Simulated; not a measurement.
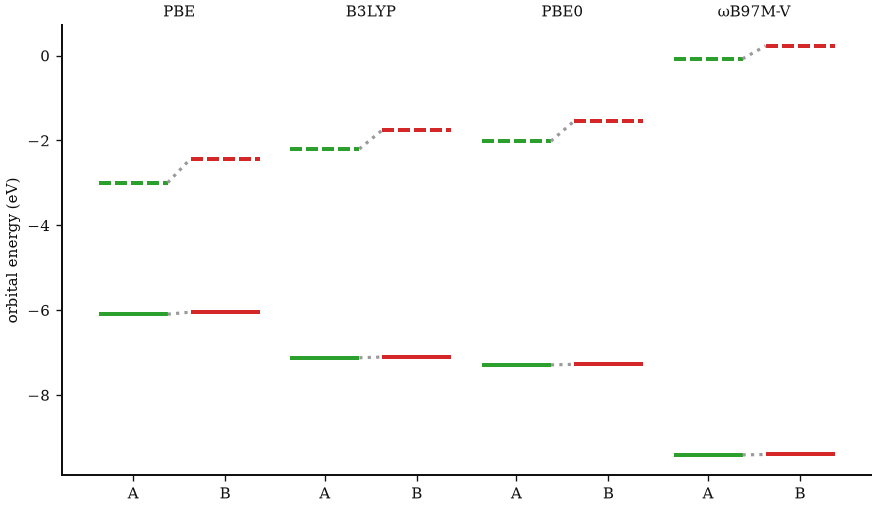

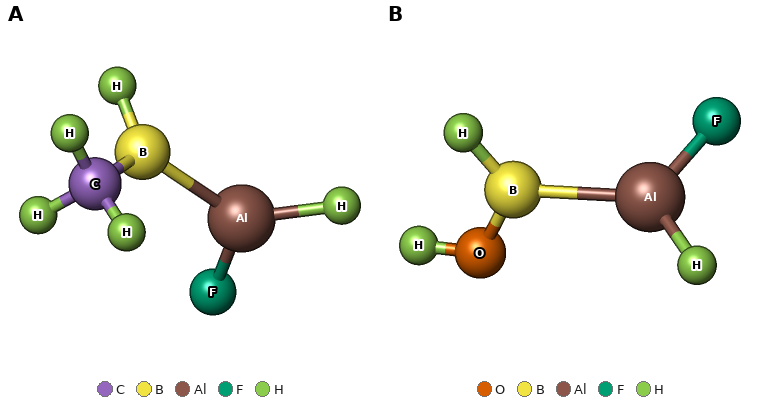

One change: A, CH₅AlBF (SMILES C[BH][AlH][F]), becomes B, AlBH₃OF (SMILES O[BH][AlH][F]). CH₃ on B is replaced by OH. HOMO (solid) and LUMO (dashed) computed in def2-TZVPP at PBE0-D4/def2-TZVP geometries, both minima by their frequencies, gas phase. Empty levels above zero depend strongly on the basis.

What does the change do to HOMO and LUMO?

PBE: the HOMO rises by 0.05 eV, the LUMO rises by 0.57 eV, and the separation goes from 3.10 to 3.62 eV. B3LYP: the HOMO rises by 0.02 eV, the LUMO rises by 0.45 eV, and the separation goes from 4.92 to 5.35 eV. PBE0: the HOMO hardly moves, the LUMO rises by 0.47 eV, and the separation goes from 5.27 to 5.73 eV. ωB97M-V: the HOMO hardly moves, the LUMO rises by 0.31 eV, and the separation goes from 9.34 to 9.63 eV.

Do the functionals agree on the effect?

They agree on the direction for both levels; the HOMO shift lies between 0.01 and 0.05 eV and the LUMO shift between 0.31 and 0.57 eV, while the separations themselves differ by up to 6.2 eV between functionals.

Note: one conformer of each flexible molecule.
